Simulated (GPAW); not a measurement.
# ScAs (honeycomb monolayer): G0W0 on several meshes in GPAW

How does the mesh move the gap of ScAs (honeycomb monolayer)?

Program: GPAW 26.7.0. Level of theory: LDA and many-body steps on it, plane waves. Results are calculated unless marked as measured.

**1. Starting point**

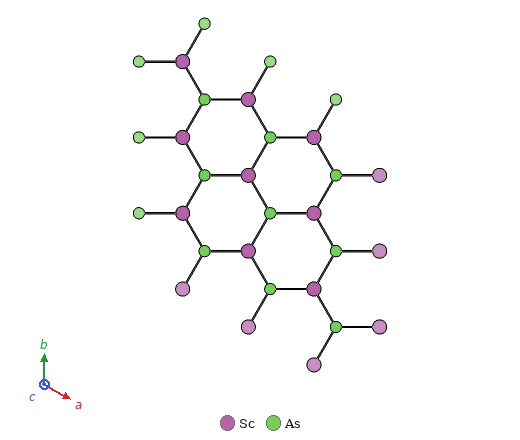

The cell as given, from above (scandium purple, arsenic green). 3×3×1 cells are drawn. Some periodic images of atoms are drawn too.

The cell holds 2 atoms: 1 Sc and 1 As. Cell: a = 4.343 Å, b = 4.343 Å, c = 11.400 Å, α = 90.0°, β = 90.0°, γ = 120.0°. Vacuum lies along c.

Structure file:

```cif
data_structure
_symmetry_space_group_name_H-M 'P 1'
_symmetry_Int_Tables_number 1
_cell_length_a 4.3427
_cell_length_b 4.3427
_cell_length_c 11.4000
_cell_angle_alpha 90.000
_cell_angle_beta 90.000
_cell_angle_gamma 120.000
_cell_volume 186.19
loop_
_atom_site_label
_atom_site_type_symbol
_atom_site_fract_x
_atom_site_fract_y
_atom_site_fract_z
_atom_site_occupancy
Sc1 Sc 0.33333 0.66667 0.49755 1
As2 As 0.66667 0.33333 0.50244 1
```

The structure was relaxed with LDA. The runs that relaxed it are not among those shown.

**2. Empty states on the mesh, 6×6×1 mesh, 312 bands**

This step: GPAW 26.7.0; DFT, LDA, plane waves, PAW.

The sums over transitions need many empty states on a uniform mesh; this step solves for them.

run.py

```python
import json
import numpy as np
from gpaw.mpi import world
from gpaw import GPAW

calc = GPAW('gs.gpw').fixed_density(kpts={'size': (6, 6, 1), 'gamma': True},
    parallel={'domain': 1, 'band': 1},
    txt='nscf.txt')
calc.diagonalize_full_hamiltonian(nbands=312)
calc.write('full.gpw', mode='all')
res = {}
kpts = calc.get_ibz_k_points()
res['kpts'] = kpts
res['eigenvalues'] = [calc.get_eigenvalues(kpt=k) for k in range(len(kpts))]
res['n_electrons'] = calc.get_number_of_electrons()

if world.rank == 0:
    with open('result.json', 'w') as f:
        json.dump(res, f, default=lambda x: x.tolist())
```

Command:

```sh
$ mpirun -n 4 gpaw python run.py
```

Numbers of over 12 decimals in the logs are rounded to 6 here.

What it wrote:

```text
Diagonalizing LCAO Hamiltonian
Converting LCAO to pw mode
convergence criteria:
- Maximum integral of absolute [eigenst]ate change: 4e-08 eV^2 / valence electron
maximum number of iterations: 100

SCF iterations
|iter     |     time |      energy | eigst |  dens |
|iter:   1|  |             | +0.83 |       |
|iter:   2|  |             | -0.58 |       |
|iter:   3|  |             | -1.08 |       |
[...]
|iter:  13|  |             | -6.64 |       |
|iter:  14|  |             | -7.19 |       |
|iter:  15|  |             | -8.59c|       |
SCF steps: 15
  __  _  _
 | _ |_)|_||  |
 |__||  | ||/\| - 26.7.0

Input parameters:
  mode=PW(ecut=450.000000),
  convergence={'density': 1e-06, 'bands': -3},
  gpts=array([24, 24, 56]),
  kpts=MonkhorstPack(size=(6, 6, 1), gamma=True),
  maxiter=100,
  nbands=15,
  occupations=Occupations(name='fermi-dirac', width=0.001, fixmagmom=False),
  parallel={'domain': 1, 'band': 1},
  xc=XC(name='LDA')
Matrix size: 4029x4029
# Writing to full.gpw (mode='all')
  [... matrices ...]

timing:  # [seconds]
  Total: 114.901  # ━━━━━━━━━━━━━━━━━━━━━━━━━━━━━━━━━━━━━━━━━━━━━━━━━━━━━━━━━
```

Run time: 2 min. Hardware: 4 MPI ranks of Arm Neoverse V2, shared host; peak memory 5.3 GiB.

Numbers from this step:

```
gap                                                           : 1.689 eV
k of the valence top                                          : 0.5, 0.5, 0
k of the conduction bottom                                    : 0, 0, 0
least direct gap                                              : 2.036 eV
k points computed                                             : 7
lowest point of the top converged band, above the valence top : 78.6426 eV
```

On this mesh the gap is 1.689 eV.

**3. 6×6×1**

G0W0 replaces the xc potential by the self-energy, built once from these orbitals. Only a window of levels is corrected, while the sums run over the empty bands that the input names.

This step: G0W0 on LDA, plane waves, PAW.

run.py

```python
import json
import numpy as np
from gpaw.mpi import world
from gpaw.response.g0w0 import G0W0

gw = G0W0('full.gpw',
    filename='gw',
    kpts=[0, 4, 6],
    bands=(6, 10),
    ecut=24,
    nbands=49,
    truncation='2D',
    integrate_gamma='sphere',
    q0_correction=True,
    frequencies={'type': 'nonlinear', 'domega0': 0.15, 'omega2': 15.0},
    eta=0.1,
    nblocksmax=True)
gw.calculate()
res = {mode: {k: v for k, v in r.items() if k != 'sigma_eskwn'}
       for mode, r in gw.all_results.items()}

if world.rank == 0:
    with open('result.json', 'w') as f:
        json.dump(res, f, default=lambda x: x.tolist())
```

Command:

```sh
$ mpirun -n 4 gpaw python run.py
```

What it wrote:

```text
Using integrator: PointIntegrator
NonLinearFrequencyDescriptor(from 0.000 to 71.162 eV, 161 points)
Nonperiodic BCs:  [False False  True]
Using integrator: PointIntegrator
NonLinearFrequencyDescriptor(from 0.000 to 71.162 eV, 161 points)
Nonperiodic BCs:  [False False  True]
Applying analytical 2D correction to W:
    Evaluating Gamma point contribution to W on a 17x17x1 grid
  ___  _ _ _
 |   || | | |
 | | || | | |
 |__ ||_____|
 |___|

BZ k-points: Symmetries present (total): 6

  [... matrices ...]
36 k-points: 6 x 6 x 1 Monkhorst-Pack grid + [1/12,1/12,0.000000]
7 k-points in the irreducible part of the Brillouin zone
       k-points in crystal coordinates                weights
   0:     0.00000000    0.00000000    0.00000000          1/36
   1:     0.16666667    0.00000000    0.00000000          6/36
   2:     0.33333333   -0.16666667    0.00000000          6/36
   3:     0.33333333    0.00000000    0.00000000          6/36
   4:     0.33333333    0.33333333    0.00000000          2/36
   5:     0.50000000    0.33333333    0.00000000         12/36
   6:     0.50000000    0.50000000    0.00000000          3/36

Distributing spins, k-points and bands (1 x 3 x 4) over 1 process
Number of blocks: 4

Quasi particle states:
k-points (IBZ indices): [0, 4, 6]
Band range: (6, 10)
  [... matrices ...]
Computational parameters:
Plane wave cut-off: 24 eV
Number of bands: 49
Coulomb cutoff: 2D
Broadening: 0.1 eV

fxc modes: GW
Kernel: RPA
Using full-frequency real axis integration
Summing all q:

Calculating screened Coulomb potential
2D Coulomb truncation
NonLinearFrequencyDescriptor(from 0.000 to 71.162 eV, 161 points)
Removing empty qpoint cache files...

Calculating chi0 body with:
    Ground state adapter containing:
    Number of spins: 1
    Number of kpoints: 36
    Number of irreducible kpoints: 7
    Number of completely occupied states: 8
    Number of partially occupied states: 8
    Occupied states memory: 3.9375 M / cpu

    Linear response parametrization:
    q_c: [1.3877787807814457e-17, 1.3877787807814457e-17, 0.0]
    Number of frequency points: 161
    Planewave cutoff: 24.0
    Number of bands: 49
    Number of planewaves: 51
    Broadening (eta): 0.1
    comm.size: 4
    kncomm.size: 1
    blockcomm.size: 4

    Memory estimate of potentially large arrays:
        chi0_wGG: 1.597446 M / cpu
Integrating chi0 body.

Symmetries of q_c:
    Direct symmetries (Uq -> q): 6
    Indirect symmetries (TUq -> q): 6
In total 12 allowed symmetries.

  [... matrices ...]
7 groups of equivalent kpoints. 80.555556% reduction.

Integral kind: spectral function
Integrating chi0 head and wings.

Symmetries of q_c:
    Direct symmetries (Uq -> q): 6
    Indirect symmetries (TUq -> q): 6
In total 12 allowed symmetries.

  [... matrices ...]
7 groups of equivalent kpoints. 80.555556% reduction.

Integral kind: spectral function wings

Calculating chi0 body with:
    Ground state adapter containing:
    Number of spins: 1
    Number of kpoints: 36
    Number of irreducible kpoints: 7
    Number of completely occupied states: 8
    Number of partially occupied states: 8
[... the further q-points ...]

Results:
f:      Occupation numbers
eps:     KS-eigenvalues [eV]
vxc:     KS vxc [eV]
exx:     Exact exchange [eV]
sigma:   Self-energies [eV]
dsigma:  Self-energy derivatives
Z:       Renormalization factors
qp:      QP-energies [eV]

k-point 0 (0): (0.000, 0.000, 0.000)                GW
band       f     eps     vxc     exx   sigma  dsigma       Z      qp
                                                                   GW
   6   1.000  -3.652 -15.194 -16.863   2.050  -0.485   0.673  -3.394
   7   1.000  -3.115 -10.196 -12.249   1.405  -0.439   0.695  -3.566
   8   0.000  -1.010 -12.005  -5.775  -3.966  -0.461   0.685   0.540
   9   0.000  -0.274 -18.046 -10.065  -4.482  -0.580   0.633   1.941

k-point 1 (4): (0.333, 0.333, 0.000)                GW
band       f     eps     vxc     exx   sigma  dsigma       Z      qp
                                                                   GW
   6   1.000  -3.427 -12.213 -14.566   1.890  -0.406   0.711  -3.756
   7   1.000  -2.989 -12.838 -13.926   1.095  -0.441   0.694  -2.984
[...]
k-point 2 (6): (0.500, 0.500, 0.000)                GW
band       f     eps     vxc     exx   sigma  dsigma       Z      qp
                                                                   GW
[...]
7   1.000  -2.699 -15.225 -16.717   1.760  -0.398   0.715  -2.506
   8   0.000  -0.536 -16.862  -9.357  -4.240  -0.536   0.651   1.590
   9   0.000  -0.462 -17.432  -9.813  -4.231  -0.565   0.639   1.704
```

It took 29 s on 4 MPI ranks; peak memory 1.7 GiB; 1.9 min of CPU time.

This step gave:

* G0W0 gap on the points computed: 3.046 eV
* least direct G0W0 gap on the computed points: 3.934 eV
* Z at the valence top: 0.7155
* Z at the conduction bottom: 0.6846
* starting gap on the mesh: 1.689 eV
* k of the valence top: 0.5, 0.5, 0
* k of the conduction bottom: 0, 0, 0

The gap on the mesh goes from 1.69 eV to 3.05 eV, a correction of +1.36 eV.

**4. Empty states on the mesh, 9×9×1 mesh, 59 bands**

This step: DFT, LDA, plane waves, PAW.

run.py

```python
import json
import numpy as np
from gpaw.mpi import world
from gpaw import GPAW

calc = GPAW('gs.gpw').fixed_density(kpts={'size': (9, 9, 1), 'gamma': True},
    nbands=68,
    convergence={'bands': 59},
    txt='nscf.txt')
calc.write('full.gpw', mode='all')
res = {}
kpts = calc.get_ibz_k_points()
res['kpts'] = kpts
res['eigenvalues'] = [calc.get_eigenvalues(kpt=k) for k in range(len(kpts))]
res['n_electrons'] = calc.get_number_of_electrons()

if world.rank == 0:
    with open('result.json', 'w') as f:
        json.dump(res, f, default=lambda x: x.tolist())
```

Command:

```sh
$ mpirun -n 4 gpaw python run.py
```

What it wrote:

```text
Diagonalizing LCAO Hamiltonian
Converting LCAO to pw mode
convergence criteria:
- Maximum integral of absolute [eigenst]ate change: 4e-08 eV^2 / valence electron
maximum number of iterations: 100

SCF iterations
|iter     |     time |      energy | eigst |  dens |
|iter:   1|  |             | +4.00 |       |
|iter:   2|  |             | +2.93 |       |
|iter:   3|  |             | +1.92 |       |
[...]
|iter:  15|  |             | -7.01 |       |
|iter:  16|  |             | -7.27 |       |
|iter:  17|  |             | -7.71c|       |
SCF steps: 17
  __  _  _
 | _ |_)|_||  |
 |__||  | ||/\| - 26.7.0

Input parameters:
  mode=PW(ecut=450.000000),
  convergence={'bands': 59},
  gpts=array([24, 24, 56]),
  kpts=MonkhorstPack(size=(9, 9, 1), gamma=True),
  maxiter=100,
  nbands=68,
  occupations=Occupations(name='fermi-dirac', width=0.001, fixmagmom=False),
  parallel={},
  xc=XC(name='LDA')
# Writing to full.gpw (mode='all')
  [... matrices ...]

timing:  # [seconds]
  Total: 0.037  # ━━━━━━━━━━━━━━━━━━━━━━━━━━━━━━━━━━━━━━━━━━━━━━━━━━━━━━━━━━━
```

Wall time 22 s (4 MPI ranks); peak memory 0.88 GiB.

Numbers from this step:

| Property | Result |
| --- | --- |
| gap | 1.730 eV |
| k of the valence top | 0.4444, 0, 0 |
| k of the conduction bottom | 0, 0, 0 |
| least direct gap | 2.036 eV |
| k points computed | 12 |
| lowest point of the top converged band, above the valence top | 23.53 eV |

On this mesh the gap is 1.730 eV.

**5. 9×9×1**

This step: G0W0 on LDA, plane waves, PAW.

run.py

```python
import json
import numpy as np
from gpaw.mpi import world
from gpaw.response.g0w0 import G0W0

gw = G0W0('full.gpw',
    filename='gw',
    kpts=[0, 6, 9],
    bands=(6, 10),
    ecut=24,
    nbands=49,
    truncation='2D',
    integrate_gamma='sphere',
    q0_correction=True,
    frequencies={'type': 'nonlinear', 'domega0': 0.15, 'omega2': 15.0},
    eta=0.1,
    nblocksmax=True)
gw.calculate()
res = {mode: {k: v for k, v in r.items() if k != 'sigma_eskwn'}
       for mode, r in gw.all_results.items()}

if world.rank == 0:
    with open('result.json', 'w') as f:
        json.dump(res, f, default=lambda x: x.tolist())
```

Command:

```sh
$ mpirun -n 4 gpaw python run.py
```

What it wrote:

```text
Using integrator: PointIntegrator
NonLinearFrequencyDescriptor(from 0.000 to 71.162 eV, 161 points)
Nonperiodic BCs:  [False False  True]
Using integrator: PointIntegrator
NonLinearFrequencyDescriptor(from 0.000 to 71.162 eV, 161 points)
Nonperiodic BCs:  [False False  True]
Applying analytical 2D correction to W:
    Evaluating Gamma point contribution to W on a 11x11x1 grid
  ___  _ _ _
 |   || | | |
 | | || | | |
 |__ ||_____|
 |___|

BZ k-points: Symmetries present (total): 6

  [... matrices ...]
81 k-points: 9 x 9 x 1 Monkhorst-Pack grid
12 k-points in the irreducible part of the Brillouin zone
       k-points in crystal coordinates                weights
   0:     0.00000000    0.00000000    0.00000000          1/81
   1:     0.11111111    0.00000000    0.00000000          6/81
   2:     0.22222222   -0.11111111    0.00000000          6/81
[...]
9:     0.44444444    0.00000000    0.00000000          6/81
          ...
  11:     0.44444444    0.44444444    0.00000000          6/81

Distributing spins, k-points and bands (1 x 3 x 4) over 1 process
Number of blocks: 4

Quasi particle states:
k-points (IBZ indices): [0, 6, 9]
Band range: (6, 10)
  [... matrices ...]
Computational parameters:
Plane wave cut-off: 24 eV
Number of bands: 49
Coulomb cutoff: 2D
Broadening: 0.1 eV

fxc modes: GW
Kernel: RPA
Using full-frequency real axis integration
Summing all q:

Calculating screened Coulomb potential
2D Coulomb truncation
NonLinearFrequencyDescriptor(from 0.000 to 71.162 eV, 161 points)
Removing empty qpoint cache files...

Calculating chi0 body with:
    Ground state adapter containing:
    Number of spins: 1
    Number of kpoints: 81
    Number of irreducible kpoints: 12
    Number of completely occupied states: 8
[...]
blockcomm.size: 4

    Memory estimate of potentially large arrays:
        chi0_wGG: 1.597446 M / cpu
Integrating chi0 body.

Symmetries of q_c:
    Direct symmetries (Uq -> q): 6
    Indirect symmetries (TUq -> q): 6
In total 12 allowed symmetries.

  [... matrices ...]
12 groups of equivalent kpoints. 85.185185% reduction.

Integral kind: spectral function
Integrating chi0 head and wings.

Symmetries of q_c:
    Direct symmetries (Uq -> q): 6
    Indirect symmetries (TUq -> q): 6
In total 12 allowed symmetries.

  [... matrices ...]
12 groups of equivalent kpoints. 85.185185% reduction.

Integral kind: spectral function wings

Calculating chi0 body with:
    Ground state adapter containing:
    Number of spins: 1
    Number of kpoints: 81
    Number of irreducible kpoints: 12
    Number of completely occupied states: 8
    Number of partially occupied states: 8
    Occupied states memory: 3.9375 M / cpu

[... the further q-points ...]

Results:
f:      Occupation numbers
eps:     KS-eigenvalues [eV]
vxc:     KS vxc [eV]
exx:     Exact exchange [eV]
sigma:   Self-energies [eV]
dsigma:  Self-energy derivatives
Z:       Renormalization factors
qp:      QP-energies [eV]

k-point 0 (0): (0.000, 0.000, 0.000)                GW
band       f     eps     vxc     exx   sigma  dsigma       Z      qp
                                                                   GW
   6   1.000  -3.652 -15.194 -16.862   2.085  -0.478   0.677  -3.370
   7   1.000  -3.115 -10.196 -12.249   1.438  -0.420   0.704  -3.549
   8   0.000  -1.010 -12.005  -5.775  -3.998  -0.453   0.688   0.526
[...]
k-point 1 (6): (0.333, 0.333, 0.000)                GW
band       f     eps     vxc     exx   sigma  dsigma       Z      qp
                                                                   GW
[...]
k-point 2 (9): (0.444, 0.000, 0.000)                GW
band       f     eps     vxc     exx   sigma  dsigma       Z      qp
                                                                   GW
[...]
8   0.000  -0.536 -16.193  -8.485  -4.615  -0.557   0.642   1.450
   9   0.000  -0.457 -17.449  -9.820  -4.294  -0.570   0.637   1.667
```

Wall time 51 s (4 MPI ranks); peak memory 1.9 GiB.

Numbers from this step:

```yaml
g0w0_gap_on_the_points_computed: 3.045 eV
least_direct_g0w0_gap_on_the_computed_points: 3.896 eV
z_at_the_valence_top: 0.7130
z_at_the_conduction_bottom: 0.6884
starting_gap_on_the_mesh: 1.730 eV
k_of_the_valence_top: 0.4444, 0, 0
k_of_the_conduction_bottom: 0, 0, 0
```

Against G0W0 in GPAW (6×6×1 mesh, 49 bands, screening to 24 eV, full frequency, Hilbert transform), the gap moves by −0.002 eV.

**6. The runs together**

Times are wall times on 4 MPI ranks of Arm Neoverse V2, shared host, good to a factor of about two.

| run | mesh | bands | screening cutoff (eV) | DFT gap (eV) | gap on the mesh (eV) | direct (eV) | time |
| --- | --- | --- | --- | --- | --- | --- | --- |
| 6×6×1 | 6×6×1 | 49 | 24 | 1.689 | 3.046 | 3.934 | 29 s |
| 9×9×1 | 9×9×1 | 49 | 24 | 1.730 | 3.045 | 3.896 | 51 s |

**7. Results**

```yaml
6x6x1: 3.046 eV
9x9x1: 3.045 eV
known_limits: not at the basis limit; no spin-orbit coupling
```

What this shows: 9×9×1: −0.002 eV against 6×6×1, +0.041 eV of it in the start. Bands and cutoff are finite, so the gap is not at the basis limit. The miss can reach some tenths of an eV and take either sign; the mesh is an error of its own. These stock PAW sets were not made for GW; the filled d or f shell of As lies in the frozen core, which bears on start and correction. In the G0W0 runs levels were corrected at 3 k points alone, so a gap called «on the mesh» is the least over those, and an edge elsewhere would be missed. Mesh or cutoff lie under what a gap needs, so these runs test behaviour and cost; their gaps are not to be quoted. The many-body steps are scalar-relativistic: spin-orbit coupling is not in them.

[Paths, hosts, dates, memory and timing lines, banners, echoed tables and standing remarks are left out of the program output.]

[Logs are printed without paths, hosts, clocks, repeated set-up lines and the standing remarks that a program may print on its own settings, such as how far it seeks lower states.]

[Runs of the session that timed out or met a known fault of the program may be left out.]

[Hosts, paths, dates, database ids (printed as entryN), source tags and the programs' standing remarks are cut or masked in the printed files.]
